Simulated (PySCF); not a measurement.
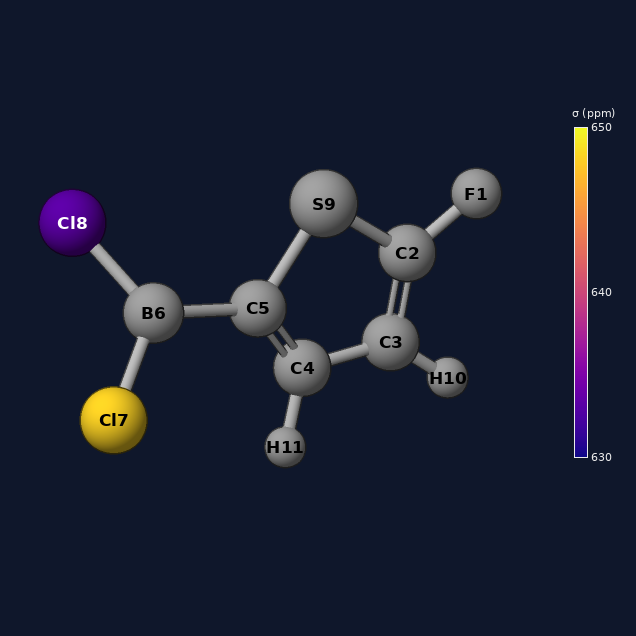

Atoms are coloured by their isotropic NMR shieldings (Cl only, the others grey). Geometry: a frame of a GFN2-xTB molecular-dynamics simulation, not a minimum. Method: GIAO PBE0/pcSseg-1 NMR shielding, non-relativistic, gas phase (PySCF 2.14.0).

List the isotropic NMR shieldings of the Cl atoms.

```tsv
atom	σ (ppm)
Cl7	648.1
Cl8	633.3
```

Run time: the PBE0/pcSseg-1 NMR shielding run behind this (11 atoms in its input) took 65 s of wall time on one thread (processor not recorded).
